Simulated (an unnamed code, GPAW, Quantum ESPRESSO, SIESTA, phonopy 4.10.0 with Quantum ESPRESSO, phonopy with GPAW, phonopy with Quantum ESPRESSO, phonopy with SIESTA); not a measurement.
# RbSrBr3 (Pm-3m): zone-centre modes from displaced atoms

Aim: the zone-centre modes of RbSrBr3 (Pm-3m) from the forces on displaced atoms, in more than one program.

Main program and level: Quantum ESPRESSO 7.5; DFT PBEsol, plane waves, GBRV ultrasoft pseudopotentials (first level).

The structure was built from a prototype and need not be the compound's stable phase.

### Step 1. The starting structure

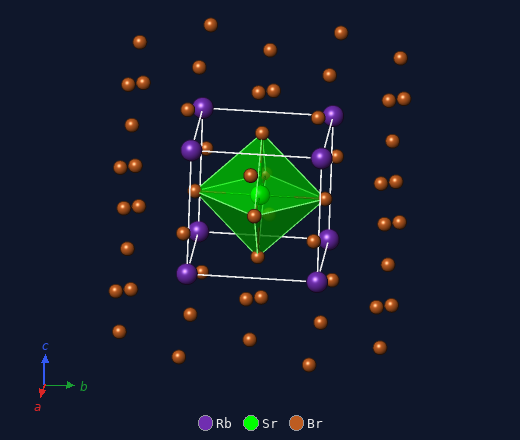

The cell as given, slightly off an axis (rubidium purple, strontium green, bromine orange). Some periodic images of atoms are drawn too.

### Step 2. A probe with smearing

A cheap run with smearing and empty bands tells whether the crystal has a gap, which sets the smearing width and the k meshes later on.

This step: DFT PBEsol, scalar-relativistic, plane waves, PAW; PAW set soft_1 (unnamed code).

input.yaml reads:

```yaml
crystal:
  lattice:
    - [6.0916, 0.0, 0.0]
    - [0.0, 6.0916, 0.0]
    - [0.0, 0.0, 6.0916]
  atoms:
    - { symbol: Rb, position: [0.0, 0.0, 0.0] }
    - { symbol: Sr, position: [0.5, 0.5, 0.5] }
    - { symbol: Br, position: [0.5, 0.5, 0.0] }
    - { symbol: Br, position: [0.5, 0.0, 0.5] }
    - { symbol: Br, position: [0.0, 0.5, 0.5] }
kpoints:
  mp_grid: { grid: [4, 4, 4] }
hamiltonian:
  xc: pbesol
  pseudopotentials: { kind: paw, paw: { folder: soft_1 }, xc_functional: pbe }
scf:
  occupations: { method: gaussian, width: 0.1 }
output:
  forces: true
  stress: true
  eigenvalues: true
```

Started as:

```sh
dft run input.yaml --threads 4 --pin off --max-ram 9216MiB --backend cpu --events-out ev --progress --plain --runs-dir out
```

Numbers of over 12 decimals in the logs are rounded to 6 here.

Output:

```text
Engine: dft, aarch64-unknown-linux-gnu
Pseudopotentials: kind: paw
Pseudopotential: Rb, paw, valence charge 9, recommended cutoff 420 eV (normal), soft_1/Rb.paw
Pseudopotential: Sr, paw, valence charge 10, recommended cutoff 420 eV (normal), soft_1/Sr.paw
Pseudopotential: Br, paw, valence charge 7, recommended cutoff 420 eV (normal), soft_1/Br.paw
Functional definition: PBEsol
  exchange = pbesol_x
  correlation = pbesol_c
Crystal: 5 atoms, lattice volume = 226.045 Å³
Basis set: ecut = 420 eV, 4385 PW (Γ), exchange–correlation on 90×90×90 points (8 copies of the dense FFT grid, shifted against one another)
Bands: 25, of which v1, the nominal top of the filled ones, is band 20 counted from 1 (19 counted from 0)
Symmetry: 48 space group operations
Space group: Pm-3m (ITA 221), of the structure as read, at distance tolerance 6.1e-5 Å
k-points: 10 of 64
[...]
Σ components = -14928.209640   (vs F -14928.209640, Δ=0.00e0)
--- Forces (eV/Å), atoms counted from 1 ---
  atom   1  Rb    -0.00000000     0.00000000    -0.00000000
  atom   2  Sr    -0.00000000    -0.00000000     0.00000000
  atom   3  Br     0.00000000    -0.00000000    -0.00000000
  atom   4  Br    -0.00000000    -0.00000000     0.00000000
  atom   5  Br     0.00000000     0.00000000    -0.00000000
  max |Σ_I F_I| component: 4.73e-30 eV/Å
--- Stress (GPa, compression-positive) ---
       -1.535269       0.000000       0.000000
        0.000000      -1.535269       0.000000
        0.000000       0.000000      -1.535269
  P = ⅓ Tr σ = -1.5353 GPa (-15.353 kbar)
--- Band table (eV; the first three rows and the last of 10) ---
  k-point 0: bands = [... 16 lower, 0.2749, 0.4309, 0.4309, 0.4309, 4.3974, 5.8125, 5.8125, 5.8125]
  k-point 1: bands = [... 16 lower, 0.1766, 0.2282, 0.3857, 0.3857, 4.9467, 5.8944, 6.2643, 6.2643]
  k-point 2: bands = [... 16 lower, 0.0306, 0.1831, 0.3650, 0.3650, 5.9892, 5.9902, 6.0637, 6.8918]
  k-point 9: bands = [... 16 lower, -0.5582, 0.6782, 0.6782, 0.6782, 5.9718, 6.8240, 6.8240, 6.8240]
[key lines of the parts left out:]
SCF converged after 8 iterations
Free energy (F): -14928.209640 eV
Fermi energy:    2.539877 eV
```

Run time: 1.2 s. Hardware: 4 threads of Arm Neoverse V2, shared host; peak memory 0.5 GiB; 4.2 s of CPU time.

Numbers from this step:

| Quantity | Value |
| --- | --- |
| pressure | -1.535 GPa |
| gap on the k-mesh | 3.719 eV |
| volume per atom | 45.21 Å³ |

A gap of 3.7 eV opens on this mesh, so the crystal is taken as an insulator; the start stands at -1.5 GPa.

### Step 3. Relaxing the cell, Quantum ESPRESSO PBEsol

A level has its own equilibrium cell, which is sought here; levels that aren't relaxed below take the first one's cell. Plane waves with GBRV ultrasoft potentials: the basis doesn't move with the atoms and converges with the cutoff.

This step: DFT PBEsol, plane waves, GBRV ultrasoft pseudopotentials (Quantum ESPRESSO 7.5).

relax.py reads:

```python
import os
import numpy as np
from ase.io import read, write
from ase.calculators.espresso import Espresso, EspressoProfile
from ase.constraints import FixSymmetry
from ase.optimize import BFGS
from ase.filters import FrechetCellFilter

def calculator(label):
    return Espresso(profile=EspressoProfile(command='mpirun -n 4 pw.x -nk 4', pseudo_dir=os.path.abspath('pseudo')), directory=label,
                    pseudopotentials={'Rb': 'Rb.upf', 'Sr': 'Sr.upf', 'Br': 'Br.upf'}, kpts=(4, 4, 4),
                    input_data=dict(ecutwfc=54.0, ecutrho=324.0, occupations='smearing', smearing='gaussian', degauss=0.002, conv_thr=1e-10,
                                    mixing_beta=0.7, electron_maxstep=200, tprnfor=True, tstress=True, disk_io='none'))

atoms = read('POSCAR')
atoms.set_constraint(FixSymmetry(atoms, symprec=1e-3))
atoms.calc = calculator('relax')
opt = BFGS(FrechetCellFilter(atoms), trajectory='relax.traj')
if not opt.run(fmax=0.002, steps=80):
    raise RuntimeError('relaxation not converged')
print('cell', atoms.cell.cellpar().round(4), 'volume per atom', round(atoms.get_volume() / len(atoms), 4))
```

POSCAR reads:

```
Rb Sr Br
 1.0000000000000000
     6.0915999999999997    0.0000000000000000    0.0000000000000000
     0.0000000000000000    6.0915999999999997    0.0000000000000000
     0.0000000000000000    0.0000000000000000    6.0915999999999997
 Rb  Sr  Br 
   1   1   3
Direct
  0.0000000000000000  0.0000000000000000  0.0000000000000000
  0.5000000000000000  0.5000000000000000  0.5000000000000000
  0.5000000000000000  0.5000000000000000  0.0000000000000000
  0.5000000000000000  0.0000000000000000  0.5000000000000000
  0.0000000000000000  0.5000000000000000  0.5000000000000000
```

Started as:

```sh
python relax.py
```

Output:

```text
[clock times left out]
Step          Energy          fmax
BFGS:    0    -3339.042981        0.433021
BFGS:    1    -3339.050918        0.419631
BFGS:    2    -3339.158709        0.076978
BFGS:    3    -3339.161607        0.010720
BFGS:    4    -3339.161661        0.000299
cell [ 5.8836  5.8836  5.8836 90.     90.     90.    ] volume per atom 40.7353
```

The steps of the relaxation:

| step | energy less that of the first step (eV) | volume (Å³) |
| --- | --- | --- |
| 1 | 0.0000 | 226.04 |
| 2 | -0.0079 | 225.21 |
| 3 | -0.1157 | 200.48 |
| 4 | -0.1186 | 204.13 |
| 5 | -0.1187 | 203.68 |

| conventional cell, symmetrised | before | after | change |
| --- | --- | --- | --- |
| a (Å) | 6.092 | 5.884 | -3.4 % |
| b (Å) | 6.092 | 5.884 | -3.4 % |
| c (Å) | 6.092 | 5.884 | -3.4 % |
| volume (Å³/atom) | 45.21 | 40.74 | -9.9 % |

The relaxed structure:

```
CELL_PARAMETERS angstrom
5.88365 0.00000 0.00000
0.00000 5.88365 0.00000
0.00000 0.00000 5.88365
ATOMIC_POSITIONS crystal
Rb 0.00000 0.00000 0.00000
Sr 0.50000 0.50000 0.50000
Br 0.50000 0.50000 0.00000
Br 0.50000 0.00000 0.50000
Br 0.00000 0.50000 0.50000
```

Numbers from this step:

```
volume per atom : 40.74 Å³
```

The cutoff is raised for this step, since the stress converges more slowly than the forces and a low one would shrink the cell.

### Step 4. Displaced cells, Quantum ESPRESSO PBEsol (own cell)

At the zone centre all cells move alike, so single atoms of the unit cell are moved, by 0.03 Å along the few directions that symmetry leaves unlike.

forces.py reads:

```python
import os
import numpy as np
from ase.io import read, write
from ase.calculators.espresso import Espresso, EspressoProfile
from glob import glob

def calculator(label):
    return Espresso(profile=EspressoProfile(command='mpirun -n 4 pw.x -nk 4', pseudo_dir=os.path.abspath('pseudo')), directory=label,
                    pseudopotentials={'Rb': 'Rb.upf', 'Sr': 'Sr.upf', 'Br': 'Br.upf'}, kpts=(4, 4, 4),
                    input_data=dict(ecutwfc=40.0, ecutrho=240.0, occupations='smearing', smearing='gaussian', degauss=0.002, conv_thr=1e-10,
                                    mixing_beta=0.7, electron_maxstep=200, tprnfor=True, tstress=False, disk_io='none'))

forces = []
for name in sorted(glob('POSCAR-*')):
    atoms = read(name, format='vasp')
    atoms.calc = calculator(name.replace('POSCAR', 'disp'))
    forces.append(atoms.get_forces())
    print(name, 'energy', round(atoms.get_potential_energy(), 6), 'eV  largest force', round(float(abs(forces[-1]).max()), 5), 'eV/A', flush=True)
np.save('forces.npy', np.array(forces))
```

POSCAR reads:

```
Rb Sr Br
 1.0000000000000000
     5.8836497000000003    0.0000000000000000    0.0000000000000000
     0.0000000000000000    5.8836497000000003    0.0000000000000000
     0.0000000000000000    0.0000000000000000    5.8836497000000003
 Rb  Sr  Br 
   1   1   3
Direct
  0.0000000000000000  0.0000000000000000  0.0000000000000000
  0.5000000000000000  0.5000000000000000  0.5000000000000000
  0.5000000000000000  0.5000000000000000  0.0000000000000000
  0.5000000000000000  0.0000000000000000  0.5000000000000000
  0.0000000000000000  0.5000000000000000  0.5000000000000000
```

displace.py reads:

```python
import phonopy
from phonopy.interface.calculator import read_crystal_structure, write_supercells_with_displacements

cell, info = read_crystal_structure('POSCAR', interface_mode='vasp')
ph = phonopy.Phonopy(cell, supercell_matrix=[1, 1, 1], primitive_matrix='P')
ph.generate_displacements(distance=0.03)
write_supercells_with_displacements('vasp', ph.supercell, ph.supercells_with_displacements)
ph.save('phonopy_disp.yaml')
print(len(ph.supercells_with_displacements), 'displaced supercells of', len(ph.supercell), 'atoms')
```

Started as:

```sh
python displace.py
python forces.py
```

Output:

```text
POSCAR-001 energy -3339.158143 eV  largest force 0.00674 eV/A
POSCAR-002 energy -3339.155997 eV  largest force 0.13746 eV/A
POSCAR-003 energy -3339.156794 eV  largest force 0.11825 eV/A
```

The largest force components lie between 0.0067 and 0.14 eV/Å. The forces are taken at 40 Ry, well under the cutoff of the relaxation, so they carry a larger basis error.

### Step 5. Force constants by phonopy, Quantum ESPRESSO PBEsol (own cell)

Forces over shifts give the constants, symmetry fills in the rest, and the drift of the forces is removed so that the acoustic modes vanish at Γ.

phonons.py reads:

```python
import numpy as np
import phonopy

ph = phonopy.load('phonopy_disp.yaml', produce_fc=False, is_nac=False)
f = np.load('forces.npy')
ph.forces = f - f.mean(axis=1, keepdims=True)
ph.produce_force_constants()
ph.symmetrize_force_constants()
ph.run_qpoints([[0, 0, 0]])
print('THz', np.round(ph.qpoints.frequencies[0], 3))
ph.set_irreps([0, 0, 0], degeneracy_tolerance=0.05)
ph.show_irreps()
```

Started as:

```sh
python phonons.py
```

Output:

```text
THz [-1.068 -1.068 -1.068 -0.451 -0.451 -0.451 -0.    -0.     0.     1.528
  1.528  1.528  5.343  5.343  5.343]

-------------------------------
  Irreducible representations
-------------------------------
q-point: [0. 0. 0.]
Point group: m-3m
Point group at q-point: m-3m

Original rotation matrices:

     1         2         3         4         5         6
 --------  --------  --------  --------  --------  --------
  1  0  0  -1  0  0   0 -1  0   0  1  0  -1  0  0   1  0  0
  0  1  0   0 -1  0   1  0  0  -1  0  0   0 -1  0   0  1  0
  0  0  1   0  0 -1   0  0  1   0  0 -1   0  0  1   0  0 -1

     7         8         9        10        11        12
 --------  --------  --------  --------  --------  --------
  0  1  0   0 -1  0   1  0  0  -1  0  0   0 -1  0   0  1  0
 -1  0  0   1  0  0   0 -1  0   0  1  0  -1  0  0   1  0  0
  0  0  1   0  0 -1   0  0 -1   0  0  1   0  0 -1   0  0  1

    13        14        15        16        17        18
 --------  --------  --------  --------  --------  --------
 -1  0  0   1  0  0   0  1  0   0 -1  0   0  0  1   0  0 -1
  0  1  0   0 -1  0   1  0  0  -1  0  0   1  0  0  -1  0  0
  0  0 -1   0  0  1   0  0 -1   0  0  1   0  1  0   0 -1  0

    19        20        21        22        23        24
 --------  --------  --------  --------  --------  --------
  0  0  1   0  0 -1   0  0  1   0  0 -1   0  0  1   0  0 -1
  0 -1  0   0  1  0  -1  0  0   1  0  0   0  1  0   0 -1  0
  1  0  0  -1  0  0   0 -1  0   0  1  0  -1  0  0   1  0  0

    25        26        27        28        29        30
 --------  --------  --------  --------  --------  --------
  0  0 -1   0  0  1   0  0 -1   0  0  1   0  0 -1   0  0  1
  1  0  0  -1  0  0   0 -1  0   0  1  0  -1  0  0   1  0  0
  0 -1  0   0  1  0  -1  0  0   1  0  0   0  1  0   0 -1  0

    31        32        33        34        35        36
 --------  --------  --------  --------  --------  --------
  0  0 -1   0  0  1   0  1  0   0 -1  0   1  0  0  -1  0  0
[...]
37        38        39        40        41        42
 --------  --------  --------  --------  --------  --------
[...]
43        44        45        46        47        48
 --------  --------  --------  --------  --------  --------
[...]
Transformation matrix:

 1.000  0.000  0.000
 0.000  1.000  0.000
 0.000  0.000  1.000

Rotation matrices after transformation matrix:

     E         i        C4        S4       C4^2       sgh
 --------  --------  --------  --------  --------  --------
[...]
C4        S4       C4^2       sgh       C2        sgd
 --------  --------  --------  --------  --------  --------
[...]
C4^2       sgh       C2        sgd       C3        S6
 --------  --------  --------  --------  --------  --------
[...]
C2        sgd       C3        S6        C4        S4
 --------  --------  --------  --------  --------  --------
[...]
C3        S6        C2        sgd       C3        S6
 --------  --------  --------  --------  --------  --------
[...]
C4        S4        C3        S6        C4        S4
 --------  --------  --------  --------  --------  --------
[...]
0  1  0   0 -1  0   0  0  1   0  0 -1   0  0  1   0  0 -1
  1  0  0  -1  0  0   1  0  0  -1  0  0   0 -1  0   0  1  0

    C3        S6        C2        sgd       C3        S6
 --------  --------  --------  --------  --------  --------
  0 -1  0   0  1  0  -1  0  0   1  0  0   0 -1  0   0  1  0
  0  0  1   0  0 -1   0  0  1   0  0 -1   0  0 -1   0  0  1
 -1  0  0   1  0  0   0  1  0   0 -1  0   1  0  0  -1  0  0

    C2        sgd       C3        S6        C4        S4
 --------  --------  --------  --------  --------  --------
 -1  0  0   1  0  0   0  1  0   0 -1  0   1  0  0  -1  0  0
  0  0 -1   0  0  1   0  0 -1   0  0  1   0  0 -1   0  0  1
  0 -1  0   0  1  0  -1  0  0   1  0  0   0  1  0   0 -1  0

Character table:

  1 (  -1.068): T1u
    ( 3,   0.0) ( 3, 180.0) ( 1,   0.0) ( 1, 180.0) ( 1, 180.0) ( 1,   0.0)
    ( 1,   0.0) ( 1, 180.0) ( 1, 180.0) ( 1,   0.0) ( 1, 180.0) ( 1,   0.0)
    ( 1, 180.0) ( 1,   0.0) ( 1, 180.0) ( 1,   0.0) ( 0,   0.0) ( 0,   0.0)
    ( 1, 180.0) ( 1,   0.0) ( 0,   0.0) ( 0,   0.0) ( 1,   0.0) ( 1, 180.0)
    ( 0,   0.0) ( 0,   0.0) ( 1, 180.0) ( 1,   0.0) ( 0,   0.0) ( 0,   0.0)
    ( 1,   0.0) ( 1, 180.0) ( 0,   0.0) ( 0,   0.0) ( 1,   0.0) ( 1, 180.0)
    ( 0,   0.0) ( 0,   0.0) ( 1, 180.0) ( 1,   0.0) ( 0,   0.0) ( 0,   0.0)
    ( 1, 180.0) ( 1,   0.0) ( 0,   0.0) ( 0,   0.0) ( 1,   0.0) ( 1, 180.0)

  4 (  -0.451): T2u
    ( 3,   0.0) ( 3, 180.0) ( 1, 180.0) ( 1,   0.0) ( 1, 180.0) ( 1,   0.0)
    ( 1, 180.0) ( 1,   0.0) ( 1, 180.0) ( 1,   0.0) ( 1,   0.0) ( 1, 180.0)
    ( 1, 180.0) ( 1,   0.0) ( 1,   0.0) ( 1, 180.0) ( 0,   0.0) ( 0,   0.0)
    ( 1,   0.0) ( 1, 180.0) ( 0,   0.0) ( 0,   0.0) ( 1, 180.0) ( 1,   0.0)
    ( 0,   0.0) ( 0,   0.0) ( 1,   0.0) ( 1, 180.0) ( 0,   0.0) ( 0,   0.0)
    ( 1, 180.0) ( 1,   0.0) ( 0,   0.0) ( 0,   0.0) ( 1, 180.0) ( 1,   0.0)
    ( 0,   0.0) ( 0,   0.0) ( 1,   0.0) ( 1, 180.0) ( 0,   0.0) ( 0,   0.0)
    ( 1,   0.0) ( 1, 180.0) ( 0,   0.0) ( 0,   0.0) ( 1, 180.0) ( 1,   0.0)

  7 (  -0.000): T1u
[...]
10 (   1.528): T1u
[...]
13 (   5.343): T1u
    ( 3,   0.0) ( 3, 180.0) ( 1,   0.0) ( 1, 180.0) ( 1, 180.0) ( 1,   0.0)
    ( 1,   0.0) ( 1, 180.0) ( 1, 180.0) ( 1,   0.0) ( 1, 180.0) ( 1,   0.0)
    ( 1, 180.0) ( 1,   0.0) ( 1, 180.0) ( 1,   0.0) ( 0,   0.0) ( 0,   0.0)
    ( 1, 180.0) ( 1,   0.0) ( 0,   0.0) ( 0,   0.0) ( 1,   0.0) ( 1, 180.0)
    ( 0,   0.0) ( 0,   0.0) ( 1, 180.0) ( 1,   0.0) ( 0,   0.0) ( 0,   0.0)
    ( 1,   0.0) ( 1, 180.0) ( 0,   0.0) ( 0,   0.0) ( 1,   0.0) ( 1, 180.0)
    ( 0,   0.0) ( 0,   0.0) ( 1, 180.0) ( 1,   0.0) ( 0,   0.0) ( 0,   0.0)
    ( 1, 180.0) ( 1,   0.0) ( 0,   0.0) ( 0,   0.0) ( 1,   0.0) ( 1, 180.0)
```

Worked out from the results:

* highest optical zone-centre mode (no LO-TO term): 178.2 cm⁻¹
* lowest optical zone-centre mode: -35.63 cm⁻¹

No LO-TO term; unit eigenvectors of the mass-weighted matrix. Modes at Γ, with each element's share of the kinetic energy (negative means imaginary):

| mode | frequency (cm⁻¹) | symmetry | Rb % | Sr % | Br % |
| --- | --- | --- | --- | --- | --- |
| 1 | -35.6 | T1u | 69 | 0 | 31 |
| 2 | -35.6 | T1u | 69 | 0 | 31 |
| 3 | -35.6 | T1u | 69 | 0 | 31 |
| 4 | -15.0 | T2u | 0 | 0 | 100 |
| 5 | -15.0 | T2u | 0 | 0 | 100 |
| 6 | -15.0 | T2u | 0 | 0 | 100 |
| 7 | 0.0 | T1u | 21 | 21 | 58 |
| 8 | 0.0 | T1u | 21 | 21 | 58 |
| 9 | 0.0 | T1u | 21 | 21 | 58 |
| 10 | 51.0 | T1u | 10 | 37 | 53 |
| 11 | 51.0 | T1u | 10 | 37 | 53 |
| 12 | 51.0 | T1u | 10 | 37 | 53 |
| 13 | 178.2 | T1u | 0 | 42 | 58 |
| 14 | 178.2 | T1u | 0 | 42 | 58 |
| 15 | 178.2 | T1u | 0 | 42 | 58 |

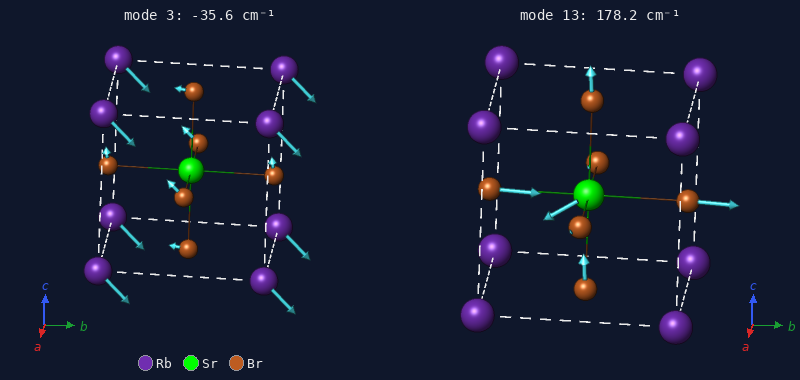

Displacement patterns of modes 3 and 13 at Γ; arrows are exaggerated. Some periodic images of atoms are drawn too.

The lowest optical mode at Γ is imaginary, 36i cm⁻¹.

### Step 6. Relaxing the cell, SIESTA PBEsol SZP

A level has its own equilibrium cell, which is sought here; levels that aren't relaxed below take the first one's cell. Strictly confined atomic orbitals (SZP) keep the basis small; forces then carry an error of the basis and a ripple from the real-space grid.

This step: DFT PBEsol, numerical atomic orbitals (SZP), PseudoDojo norm-conserving pseudopotentials converted to PSML (SIESTA 5.4.2).

relax.py reads:

```python
import os
import numpy as np
from ase.io import read, write
from ase.units import Rydberg
from ase.calculators.siesta import Siesta
from ase.calculators.siesta.parameters import Species
from ase.constraints import FixSymmetry
from ase.optimize import BFGS
from ase.filters import FrechetCellFilter

def calculator(label):
    return Siesta(label='siesta', directory=label, command='mpirun -n 4 siesta < PREFIX.fdf > PREFIX.out', xc='PBEsol', basis_set='SZP',
                  energy_shift=0.002 * Rydberg, mesh_cutoff=800 * Rydberg, spin='non-polarized', pseudo_path=os.path.abspath('pseudo'), symlink_pseudos=True,
                  species=[Species(symbol=e, basis_set='SZP', pseudopotential=e + '.psml') for e in ['Rb', 'Sr', 'Br']],
                  fdf_arguments={'kgrid.MonkhorstPack': ['4 0 0 0.0', '0 4 0 0.0', '0 0 4 0.0'], 'SCF.DM.Tolerance': 1e-6, 'MaxSCFIterations': 200, 'SCF.MustConverge': True,
                                 'ElectronicTemperature': '0.01 eV', 'SCF.Mixer.Weight': 0.2, 'SCF.Mixer.History': 8, 'Diag.ParallelOverK': True,
                                 'Grid.CellSampling': ['0.5 0.5 0.0', '0.5 0.0 0.5', '0.0 0.5 0.5']})

atoms = read('POSCAR')
atoms.set_constraint(FixSymmetry(atoms, symprec=1e-3))
atoms.calc = calculator('relax')
opt = BFGS(FrechetCellFilter(atoms), trajectory='relax.traj')
if not opt.run(fmax=0.002, steps=80):
    raise RuntimeError('relaxation not converged')
print('cell', atoms.cell.cellpar().round(4), 'volume per atom', round(atoms.get_volume() / len(atoms), 4))
```

POSCAR is that of step 4.

Started as:

```sh
python relax.py
```

Output:

```text
[clock times left out]
Step          Energy          fmax
BFGS:    0    -2956.010550        0.591480
BFGS:    1    -2956.025117        0.559482
BFGS:    2    -2956.158759        0.063351
BFGS:    3    -2956.160678        0.006090
BFGS:    4    -2956.160689        0.000054
cell [ 6.0957  6.0957  6.0957 90.     90.     90.    ] volume per atom 45.301
```

Relaxation path:

| step | energy less that of the first step (eV) | volume (Å³) |
| --- | --- | --- |
| 1 | 0.0000 | 203.68 |
| 2 | -0.0146 | 204.71 |
| 3 | -0.1482 | 223.69 |
| 4 | -0.1501 | 226.23 |
| 5 | -0.1501 | 226.51 |

| conventional cell, symmetrised | before | after | change |
| --- | --- | --- | --- |
| a (Å) | 5.884 | 6.096 | +3.6 % |
| b (Å) | 5.884 | 6.096 | +3.6 % |
| c (Å) | 5.884 | 6.096 | +3.6 % |
| volume (Å³/atom) | 40.74 | 45.30 | +11.2 % |

Final coordinates:

```
CELL_PARAMETERS angstrom
6.09573 0.00000 0.00000
0.00000 6.09573 0.00000
0.00000 0.00000 6.09573
ATOMIC_POSITIONS crystal
Rb 0.00000 0.00000 0.00000
Sr 0.50000 0.50000 0.50000
Br 0.50000 0.50000 0.00000
Br 0.50000 0.00000 0.50000
Br 0.00000 0.50000 0.50000
```

Worked out from the results:

```yaml
volume_per_atom: 45.30 Å³
```

Its volume is 11.2 % above that of the first level, more than one functional should allow: the basis or the potentials of one of the two are at fault.

[end of part 1 of 2]

[Host names and launcher messages were left out of these logs when they were recorded.]

[Logs are printed without paths, hosts, clocks, repeated set-up lines and the standing remarks that a program may print on its own settings, such as how far it seeks lower states.]

[Hosts, paths, dates, database ids (printed as entryN), source tags and the programs' standing remarks are cut or masked in the printed files.]
